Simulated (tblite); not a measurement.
C$_{5}$H$_{3}$N$_{3}$S: molecular dynamics (part 1 of 2)

- system: C$_{5}$H$_{3}$N$_{3}$S
- method: GFN2-xTB Langevin dynamics, gas phase (tblite 0.8.0)

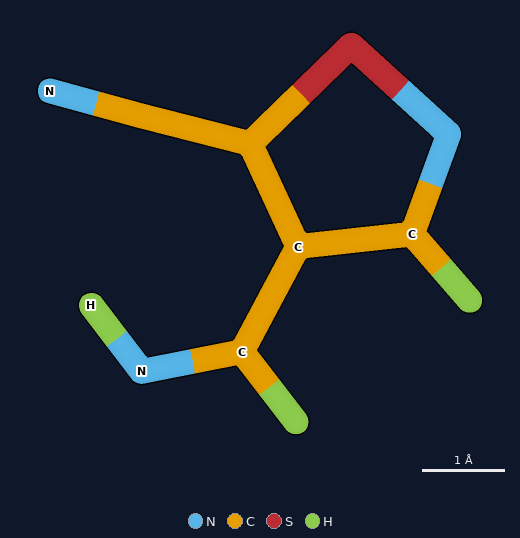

*The starting structure (stick view, seen on its broad side).*

## Key numbers

- outcome: finished
- mean temperature over the second half: 412 K
- trajectory: 41 frames kept, 1000 fs
- hardware: 1 CPU thread, shared host
- wall time: 42 s
- peak memory: 0.18 GiB

## The input
```
{"job": {"kind": "md", "xc": "GFN2-xTB", "basis": "xTB", "temperature": 300, "steps": 2000, "every": 50}, "charge": 0, "multiplicity": 1}
N     -1.879562     2.349713     0.942948
C     -0.950109     1.725154     0.688425
C      0.193131     0.985184     0.387514
S      1.781109     1.630582     0.633164
N      2.517848     0.291423     0.097357
C      1.665921    -0.629126    -0.262609
C      0.296039    -0.304330    -0.125007
C     -0.802320    -1.200796    -0.474387
N     -2.041324    -1.010910    -0.389148
H      2.039675    -1.566553    -0.636955
H     -0.484611    -2.165900    -0.862022
H     -2.334598    -0.105127    -0.025308
```

The first line tells a small driver script what to run in tblite; the rest is the geometry in Å.

Command:
```bash
OMP_NUM_THREADS=1 python <driver script> task.json out
```

## Log
```
t/fs     T/K      E/eV
    0.0   261.5   -657.40989
   25.0   190.6   -657.27041
   50.0   198.0   -657.13016
   75.0   278.0   -657.11191
  100.0   280.3   -657.11008
  125.0   306.7   -657.02822
  150.0   357.7   -657.11088
  175.0   285.1   -656.97341
  200.0   354.4   -657.03101
  225.0   265.1   -656.86119
  250.0   269.4   -656.87890
  275.0   188.3   -656.91154
  300.0   414.8   -657.08608
  325.0   306.6   -656.94031
  350.0   276.2   -656.98768
  375.0   269.3   -656.93288
  400.0   417.4   -656.97784
  425.0   414.7   -656.83595
  450.0   454.4   -656.88353
  475.0   282.6   -656.52799
  500.0   530.4   -656.68024
  525.0   517.6   -656.73311
  550.0   422.3   -656.96869
  575.0   340.5   -656.76943
  600.0   327.0   -656.83861
  625.0   372.5   -656.90038
  650.0   339.1   -656.84019
  675.0   599.6   -657.08201
  700.0   366.5   -656.62432
  725.0   323.0   -656.52347
  750.0   265.4   -656.57870
  775.0   593.5   -656.97596
  800.0   458.1   -656.93584
  825.0   478.7   -656.78120
  850.0   337.3   -656.69254
  875.0   446.4   -656.87052
  900.0   460.2   -656.78978
  925.0   433.0   -656.70212
  950.0   388.8   -656.91805
  975.0   403.0   -657.02194
 1000.0   242.1   -656.92897
```

## Trajectory as extended XYZ (Å, eV, eV/Å), 41 frames, from step=0 to step=40
```
12
Properties=species:S:1:pos:R:3:forces:R:3 step=0 time_fs=0.0 energy=-657.40989 temperature=261.5
N    -1.8796    2.3497    0.9429    0.0027   0.0018  -0.0004
C    -0.9501    1.7252    0.6884   -0.0005  -0.0029   0.0010
C     0.1931    0.9852    0.3875    0.0017   0.0035  -0.0006
S     1.7811    1.6306    0.6332    0.0025  -0.0023   0.0006
N     2.5178    0.2914    0.0974    0.0007  -0.0035  -0.0023
C     1.6659   -0.6291   -0.2626   -0.0041   0.0014   0.0007
C     0.2960   -0.3043   -0.1250   -0.0018   0.0036   0.0009
C    -0.8023   -1.2008   -0.4744    0.0022   0.0011   0.0009
N    -2.0413   -1.0109   -0.3891    0.0024  -0.0027  -0.0011
H     2.0397   -1.5666   -0.6370    0.0002   0.0045   0.0019
H    -0.4846   -2.1659   -0.8620   -0.0024  -0.0003   0.0003
H    -2.3346   -0.1051   -0.0253   -0.0036  -0.0043  -0.0019
12
Properties=species:S:1:pos:R:3:forces:R:3 step=1 time_fs=25.0 energy=-657.27041 temperature=190.6
N    -1.8528    2.3836    1.0215    0.8432  -0.8473  -0.4743
C    -0.9845    1.7025    0.6654   -0.8104   0.8898   0.4243
C     0.1513    0.9846    0.3117    0.7471  -0.0397   0.1503
S     1.7558    1.6398    0.6547   -0.7156   0.2811   0.0611
N     2.5204    0.3290    0.1585   -0.0733  -0.6758  -0.5473
C     1.7044   -0.6005   -0.2881   -0.2924   0.3960   0.5942
C     0.3210   -0.3038   -0.1854   -0.3031   0.2079  -0.1454
C    -0.7836   -1.2434   -0.4464    0.7322   0.2032   0.6789
N    -2.0164   -1.0675   -0.4497   -0.8244   0.9634  -0.0267
H     2.0787   -1.5440   -0.6164    0.2364  -0.1867  -0.1576
H    -0.4779   -2.2664   -0.4417    0.3466  -0.6823  -0.4050
H    -2.3335   -0.0866   -0.3440    0.1137  -0.5096  -0.1525
12
Properties=species:S:1:pos:R:3:forces:R:3 step=2 time_fs=50.0 energy=-657.13016 temperature=198.0
N    -1.8625    2.2800    1.0287   -0.6307   0.8185   0.2693
C    -0.8881    1.8008    0.6753   -0.4494  -1.3517  -0.3794
C     0.1716    0.9858    0.2968    0.0312  -0.4408   0.0651
S     1.6738    1.6973    0.6756    1.1553  -0.9550  -0.6895
N     2.4984    0.3771    0.1230    0.3407   0.1975   0.2750
C     1.7199   -0.5986   -0.2579   -0.1436   0.2323  -0.2241
C     0.3306   -0.3339   -0.1806   -0.5203   0.3302   0.4873
C    -0.7355   -1.3203   -0.4306    0.3771  -0.3493  -0.8385
N    -1.9789   -1.1285   -0.4891    0.3437   0.3360   0.3501
H     2.1371   -1.5169   -0.6817   -0.0977   0.5234   0.3756
H    -0.3888   -2.3433   -0.7179   -0.1311   0.8156   0.3901
H    -2.2327   -0.1644   -0.2548   -0.2751  -0.1567  -0.0809
12
Properties=species:S:1:pos:R:3:forces:R:3 step=3 time_fs=75.0 energy=-657.11191 temperature=278.0
N    -1.9302    2.3415    0.9868   -0.6612   0.1016  -0.0347
C    -1.0864    1.6432    0.6584    1.7743  -0.3147   0.0620
C     0.1391    0.9644    0.3911   -1.1256   0.8248   0.4518
S     1.7002    1.7214    0.6376   -0.7416   0.7400   0.3495
N     2.5154    0.4345    0.1504    0.5189   0.5237  -0.1132
C     1.7159   -0.4919   -0.2343    0.4336  -2.7754  -0.0201
C     0.3252   -0.3252   -0.0433    0.4221  -0.3262  -1.2169
C    -0.6355   -1.3144   -0.5429    0.2793  -0.6371  -0.3865
N    -1.8903   -1.2543   -0.4924    0.1615   0.7687  -0.1868
H     2.1711   -1.4647   -0.5222   -0.4153   0.8335   0.0249
H    -0.2098   -2.1975   -1.0818   -0.1522   0.6387   0.7712
H    -2.1771   -0.3317   -0.1443   -0.4938  -0.3776   0.2987
12
Properties=species:S:1:pos:R:3:forces:R:3 step=4 time_fs=100.0 energy=-657.11008 temperature=280.3
N    -2.0297    2.2837    0.8482    2.2396  -1.5477  -0.1108
C    -1.0629    1.6345    0.7396   -1.4097   0.6481  -0.2293
C     0.1299    0.8963    0.4985   -0.3684   1.7681   0.0929
S     1.6314    1.7821    0.6025    0.2101  -0.1558   0.4538
N     2.5332    0.5032    0.1477   -0.0138   0.7118   0.2463
C     1.8005   -0.5272   -0.1414    0.2663   0.0354  -0.6794
C     0.4053   -0.3314   -0.0454   -0.8780  -0.7557   0.2161
C    -0.6015   -1.2695   -0.5284    1.2372  -1.1538  -1.2160
N    -1.8447   -1.3417   -0.5180   -0.1674   0.0651  -0.1746
H     2.3519   -1.3553   -0.5641   -0.4376  -0.2098   0.2013
H    -0.1177   -2.0390   -1.1733   -0.1911   0.1059   0.5838
H    -2.3234   -0.5885   -0.0650   -0.4872   0.4883   0.6160
12
Properties=species:S:1:pos:R:3:forces:R:3 step=5 time_fs=125.0 energy=-657.02822 temperature=306.7
N    -2.0719    2.1189    0.7587    0.9541  -0.3906   0.1216
C    -1.0542    1.5728    0.6867   -1.6944   0.2233  -0.1817
C     0.1282    0.8818    0.4666   -0.6422   1.9960   0.5578
S     1.5601    1.8811    0.6448    0.0678  -1.0003  -0.0856
N     2.5053    0.6271    0.1623   -0.0750   0.8375   0.3233
C     1.7848   -0.4085   -0.1250    1.5199  -0.5615  -0.3672
C     0.4016   -0.3571   -0.0127   -0.0335  -1.1669  -0.6731
C    -0.4828   -1.4134   -0.5788   -0.2761   2.3760   1.4215
N    -1.7228   -1.4126   -0.4884   -1.3338   0.0786   0.5404
H     2.3484   -1.2457   -0.4501    0.1983  -0.7372  -0.2733
H    -0.0914   -2.1292   -1.2048    1.2637  -1.3949  -1.0501
H    -2.1272   -0.6912    0.1260    0.0513  -0.2600  -0.3336
12
Properties=species:S:1:pos:R:3:forces:R:3 step=6 time_fs=150.0 energy=-657.11088 temperature=357.7
N    -2.2005    2.0422    0.7012    0.8021  -0.6698  -0.2933
C    -1.2116    1.4702    0.5248    0.1740   0.2392   0.4144
C     0.0924    0.9281    0.4050   -0.0024  -0.1980  -0.3053
S     1.4974    1.8698    0.7144    0.4798   0.1946   0.1303
N     2.5351    0.7197    0.2099    0.4718   0.8907   0.2882
C     1.9396   -0.3585   -0.1947    0.5146  -0.5446  -0.4754
C     0.5557   -0.3062   -0.0778   -2.7136  -0.5016  -0.6763
C    -0.4084   -1.3469   -0.4918    0.1797  -1.7178   0.3145
N    -1.6590   -1.4909   -0.4047    0.1124   1.0325   0.0082
H     2.5457   -1.1566   -0.6649   -0.6184   0.5485   0.6064
H     0.0095   -2.3277   -0.8051    0.4829   0.7734  -0.0391
H    -2.2078   -0.6846   -0.0892    0.1172  -0.0470   0.0275
12
Properties=species:S:1:pos:R:3:forces:R:3 step=7 time_fs=175.0 energy=-656.97341 temperature=285.1
N    -2.2432    1.8661    0.6194   -1.6219   0.6144   0.2147
C    -1.1952    1.4414    0.5120    1.0810  -0.3424  -0.0912
C     0.1014    0.9849    0.3419   -0.5834  -1.7633  -0.9345
S     1.4386    1.8902    0.7687    1.2011   1.0567   0.3658
N     2.5381    0.8103    0.2361   -1.0062   0.2902  -0.0532
C     1.8841   -0.2079   -0.2692    1.6905  -0.6229  -0.0763
C     0.5089   -0.2478   -0.2599   -0.8982  -0.0002   1.1007
C    -0.2980   -1.5081   -0.4082    0.0052   2.3537   0.3515
N    -1.5415   -1.5276   -0.2932   -0.9876   0.3632   0.8474
H     2.4956   -1.0018   -0.6246    0.2995  -0.5240  -0.3158
H     0.2112   -2.4330   -0.4607    0.5904  -0.5828  -0.5833
H    -1.9717   -0.6230    0.0166    0.2295  -0.8425  -0.8256
12
Properties=species:S:1:pos:R:3:forces:R:3 step=8 time_fs=200.0 energy=-657.03101 temperature=354.4
N    -2.3190    1.8243    0.5675   -0.6086   0.1088   0.0278
C    -1.2646    1.3973    0.4358    0.2189   0.0104   0.0904
C     0.0424    0.9892    0.3000    1.9898  -1.6347  -0.4100
S     1.4169    1.9434    0.8309   -0.5417  -0.5343  -0.7093
N     2.4662    0.8692    0.2465    1.5555   1.0393   0.5223
C     1.9805   -0.2038   -0.2816    0.1375  -0.5479  -0.0688
C     0.5884   -0.2436   -0.2415   -2.3850   1.2178   0.7797
C    -0.2413   -1.4252   -0.4322    0.5470  -0.3364  -0.7282
N    -1.4451   -1.6999   -0.2498    0.7576  -1.4486  -0.5867
H     2.6828   -0.9711   -0.6589   -0.7529   0.6137   0.2865
H     0.3304   -2.2632   -0.8184    0.2774  -0.1994   0.0369
H    -2.0891   -1.0294    0.0283   -1.1956   1.7112   0.7595
12
Properties=species:S:1:pos:R:3:forces:R:3 step=9 time_fs=225.0 energy=-656.86119 temperature=265.1
N    -2.3124    1.7782    0.4864   -1.2097   0.2706   0.0480
C    -1.2691    1.3109    0.4792   -0.9980   0.6906   0.2566
C     0.0125    0.9288    0.4310    3.6555  -2.0815  -1.2654
S     1.3855    1.9610    0.7948   -0.6461   0.4615   0.4082
N     2.5228    0.9462    0.2745   -0.6865   0.1515  -0.0719
C     1.9530   -0.1086   -0.2282    0.8424  -1.8239  -0.5622
C     0.5640   -0.2580   -0.2012   -1.0804   1.3773   0.8354
C    -0.2207   -1.4557   -0.5883    1.0030   0.6474  -0.7462
N    -1.3815   -1.7113   -0.1919   -1.2028   0.9063  -0.2586
H     2.5885   -0.9213   -0.5990   -0.1389   0.4449   0.0813
H     0.3233   -2.1062   -1.3671   -0.8648   0.4674   1.5556
H    -1.9406   -0.9075    0.2618    1.3261  -1.5120  -0.2808
12
Properties=species:S:1:pos:R:3:forces:R:3 step=10 time_fs=250.0 energy=-656.87890 temperature=269.4
N    -2.2772    1.8191    0.4877    0.0058   0.1530   0.0446
C    -1.2157    1.3800    0.5001   -1.1582  -0.5173   0.0678
C     0.0374    0.8225    0.4784    2.0125  -0.1436  -0.6740
S     1.2991    1.9688    0.8136    1.2750  -1.1919  -0.6150
N     2.4844    0.9510    0.2077   -0.2713   0.6864   0.5216
C     2.0119   -0.1884   -0.2382    0.5644   0.8717   0.3761
C     0.6375   -0.3176   -0.1254   -2.3728   0.2463   0.4285
C    -0.2107   -1.4020   -0.6186    0.7798  -0.7834  -0.9047
N    -1.4046   -1.6598   -0.2672    1.9953  -1.1128  -1.6754
H     2.7045   -0.9196   -0.6393   -0.2388   0.2066   0.0957
H     0.3956   -1.9897   -1.4097   -1.5491   0.4876   1.0078
H    -1.6482   -1.1029    0.4986   -1.0426   1.0975   1.3270
12
Properties=species:S:1:pos:R:3:forces:R:3 step=11 time_fs=275.0 energy=-656.91154 temperature=188.3
N    -2.2216    1.8906    0.5307    0.5624  -0.9499   0.2733
C    -1.2662    1.2325    0.5660   -1.5228   1.5119  -0.2622
C     0.0228    0.7956    0.4322    1.2929   1.1039   0.7719
S     1.3350    1.9205    0.8171   -1.1326   1.1138   0.4793
N     2.4934    1.0257    0.2276   -0.2309  -1.8348  -0.2366
C     2.0043   -0.1392   -0.1716    0.1157   0.4075  -0.4188
C     0.6007   -0.3127   -0.1084    0.1448  -0.3485  -0.6432
C    -0.2125   -1.3877   -0.6742   -0.8465  -0.0333   1.8498
N    -1.4359   -1.6138   -0.3877    0.7842   1.1591   0.5833
H     2.6366   -0.8611   -0.6267    0.4958  -0.3077  -0.1032
H     0.3880   -2.1218   -1.1339    0.1070  -0.8116  -1.0642
H    -1.8176   -0.8859    0.2997    0.2301  -1.0104  -1.2293
12
Properties=species:S:1:pos:R:3:forces:R:3 step=12 time_fs=300.0 energy=-657.08608 temperature=414.8
N    -2.2797    1.8130    0.5710    0.5792  -0.3520   0.2531
C    -1.2290    1.3349    0.5899   -0.7696   0.2198  -0.4056
C     0.0776    0.8736    0.4464   -0.0361   0.0120  -0.2801
S     1.3560    1.9423    0.8553    0.9184  -0.8801  -0.3360
N     2.4950    0.8922    0.3210   -0.2412  -0.9671  -0.6901
C     1.9884   -0.2323   -0.2308    0.7902   1.5231   1.3369
C     0.5903   -0.2689   -0.1737   -0.9033  -0.8756   0.2049
C    -0.2260   -1.4319   -0.6219    1.0416   1.1159  -0.1140
N    -1.4739   -1.5201   -0.5686    0.5098  -0.9023   0.0426
H     2.6592   -1.0553   -0.5333   -0.5356   0.9056   0.1041
H     0.4280   -2.1592   -1.0803   -0.4158  -0.4519  -0.2627
H    -1.8346   -0.7663   -0.0206   -0.9376   0.6525   0.1468
12
Properties=species:S:1:pos:R:3:forces:R:3 step=13 time_fs=325.0 energy=-656.94031 temperature=306.6
N    -2.3389    1.7536    0.6661   -2.8836   0.9763   0.3535
C    -1.2606    1.4521    0.5588    3.4296  -1.4347  -0.4990
C     0.0590    0.9882    0.3713    0.4152  -1.3672  -0.4699
S     1.4297    1.8648    0.8848    0.3073   1.1865   0.3932
N     2.5639    0.8774    0.3288   -1.5565  -1.7888  -0.8201
C     1.9751   -0.2128   -0.2315    0.1464   1.8264   0.7714
C     0.5475   -0.2223   -0.2128    0.1287  -0.2064  -0.1452
C    -0.2642   -1.4249   -0.6302    1.5303   0.9220   0.2533
N    -1.4998   -1.5312   -0.5780   -1.8246   0.2699  -0.4079
H     2.6678   -0.9010   -0.6800   -0.3286  -0.2832   0.0334
H     0.3822   -2.3079   -0.9597   -1.0451   1.0675   0.5330
H    -2.1750   -0.7192   -0.3923    1.6810  -1.1682   0.0044
12
Properties=species:S:1:pos:R:3:forces:R:3 step=14 time_fs=350.0 energy=-656.98768 temperature=276.2
N    -2.2761    1.7911    0.7903   -1.0706   0.3360   0.1069
C    -1.2346    1.3756    0.5761   -0.3516   0.1870   0.2740
C     0.0359    0.9393    0.3806    1.9348  -0.1308  -0.2568
S     1.4378    1.8630    0.9159   -0.1624  -0.1256  -0.3820
N     2.5201    0.8337    0.2709   -0.8365  -0.6813  -0.1080
C     1.9209   -0.2065   -0.2883   -0.0629   1.5119   0.8339
C     0.4974   -0.1906   -0.2768    1.5402   0.4682   0.3311
C    -0.2218   -1.3486   -0.6670   -2.1090  -0.3557  -0.0597
N    -1.4803   -1.5002   -0.5947    1.8025  -2.6163  -1.1977
H     2.5186   -0.9987   -0.6485    0.3800  -0.4441  -0.4104
H     0.4164   -2.1963   -0.9773   -0.6070   0.2460   0.2381
H    -2.2120   -0.8647   -0.4923   -0.4576   1.6048   0.6305
12
Properties=species:S:1:pos:R:3:forces:R:3 step=15 time_fs=375.0 energy=-656.93288 temperature=269.3
N    -2.2468    1.8584    0.8525    1.5917  -0.8083   0.0119
C    -1.1958    1.3740    0.7210   -2.1611   0.6540  -0.2449
C     0.0545    0.8810    0.4154    1.3965  -0.7723  -0.3662
S     1.4120    1.9061    0.9164   -0.1892  -1.1056  -0.4936
N     2.5220    0.8719    0.2875   -0.8320   0.1820  -0.2249
C     1.9748   -0.1466   -0.3220    0.2860  -0.6986   0.0502
C     0.5219   -0.2829   -0.2755    1.0755   1.9401   1.1603
C    -0.2801   -1.3944   -0.7732   -0.9721   1.3107   0.8052
N    -1.5210   -1.5867   -0.7083    0.0181  -1.1900  -0.0413
H     2.7606   -0.8280   -0.7543   -1.4119   0.4782   0.3265
H     0.2920   -2.1403   -1.2495    0.5375  -0.7426  -0.7953
H    -2.2269   -1.1182   -0.1500    0.6610   0.7525  -0.1878
12
Properties=species:S:1:pos:R:3:forces:R:3 step=16 time_fs=400.0 energy=-656.97784 temperature=417.4
N    -2.1555    1.8609    0.9827   -0.9680  -0.0988  -0.1138
C    -1.2232    1.2689    0.6775    0.1525   0.9631   0.8259
C     0.0935    0.9018    0.5056   -0.8497  -2.2544  -1.0998
S     1.4014    1.8534    0.9190    0.6854   1.3646   0.5611
N     2.4859    0.9300    0.1861   -0.4675  -1.2790  -0.0805
C     1.9148   -0.1596   -0.3089   -0.3796   1.0148   0.0907
C     0.4865   -0.2689   -0.1817    1.7786   1.5913  -0.2281
C    -0.2924   -1.2489   -0.9168    0.4593  -0.1202   1.3631
N    -1.4734   -1.6108   -0.7287   -0.7872   0.0009  -0.4064
H     2.5684   -0.7794   -0.8630    0.2094  -0.7098  -0.2646
H     0.3620   -1.8379   -1.5283   -0.0903  -0.4076  -0.6149
H    -2.0488   -1.0549   -0.0895    0.2569  -0.0649  -0.0327
12
Properties=species:S:1:pos:R:3:forces:R:3 step=17 time_fs=425.0 energy=-656.83595 temperature=414.7
N    -2.2355    1.7504    1.1714   -2.9438   1.3444   0.9195
C    -1.2497    1.3244    0.8467    4.0529  -2.4526  -1.3600
C     0.0284    0.7663    0.5021    0.3395   1.6108  -0.3848
S     1.3846    1.8717    0.9041   -0.4152  -1.3239  -0.3180
N     2.4931    0.9210    0.2036   -0.7012  -1.6143  -0.8474
C     1.9652   -0.1670   -0.4064   -0.5814   2.7847   1.3808
C     0.5353   -0.2242   -0.3572    0.9842   0.8121   1.7127
C    -0.2238   -1.2662   -0.9688   -0.8599   0.7737  -0.7586
N    -1.4374   -1.5061   -0.7400   -0.3600  -0.2114  -0.3755
H     2.5994   -0.8719   -0.8730    0.3452  -0.2775  -0.2911
H     0.2398   -1.5906   -1.8855    0.0921  -1.0409   0.0379
H    -1.8629   -0.8909   -0.0444    0.0475  -0.4053   0.2846
12
Properties=species:S:1:pos:R:3:forces:R:3 step=18 time_fs=450.0 energy=-656.88353 temperature=454.4
N    -2.2202    1.5620    1.3205    0.8784  -0.5452  -0.3637
C    -1.2145    1.2071    0.8674   -1.5405   0.8985   0.2581
C     0.0182    0.9520    0.3085    1.2997  -0.5824   1.1056
S     1.3932    1.8770    0.9176   -0.3064   0.1351   0.1266
N     2.5378    0.9500    0.2553   -1.8561  -1.4756  -1.8721
C     1.9268   -0.0129   -0.4750    1.0219  -0.3921   0.6507
C     0.5226   -0.1931   -0.3153    0.2662   1.7572  -0.6531
C    -0.2517   -1.2354   -0.9590   -0.9786  -0.3590   0.6911
N    -1.4625   -1.5986   -0.7974    0.1272   2.2681   0.6567
H     2.4817   -0.7263   -1.1192   -0.0588   0.7333   0.8249
H     0.3754   -1.8162   -1.5857    0.2915  -0.8795  -0.6170
H    -2.0166   -0.8706   -0.2088    0.8554  -1.5585  -0.8079
12
Properties=species:S:1:pos:R:3:forces:R:3 step=19 time_fs=475.0 energy=-656.52799 temperature=282.6
N    -2.2125    1.3449    1.4877    2.1135  -0.1214  -2.2928
C    -1.2664    1.2449    0.7948   -1.0269  -0.1086   2.5401
C     0.0835    1.0114    0.4152   -2.1187  -1.8219  -1.9673
S     1.3914    1.8673    1.0051    0.6407   0.2486  -0.2600
N     2.4218    1.0025    0.1364    1.5478  -0.9608   0.1169
C     1.9293   -0.0560   -0.4984   -2.1926   3.3968   0.9653
C     0.5133   -0.0213   -0.5144   -0.8542  -0.2350   1.8531
C    -0.2246   -1.2346   -1.0008    1.6074   1.2877   0.1565
N    -1.3990   -1.6121   -0.8402    0.8474  -1.0007  -0.8416
H     2.4726   -0.5959   -1.1749    1.4475  -1.1686  -0.9631
H     0.5250   -1.8267   -1.4825   -0.0909  -0.8407  -0.5168
H    -1.8703   -0.9086   -0.3666   -1.9209   1.3245   1.2099
```
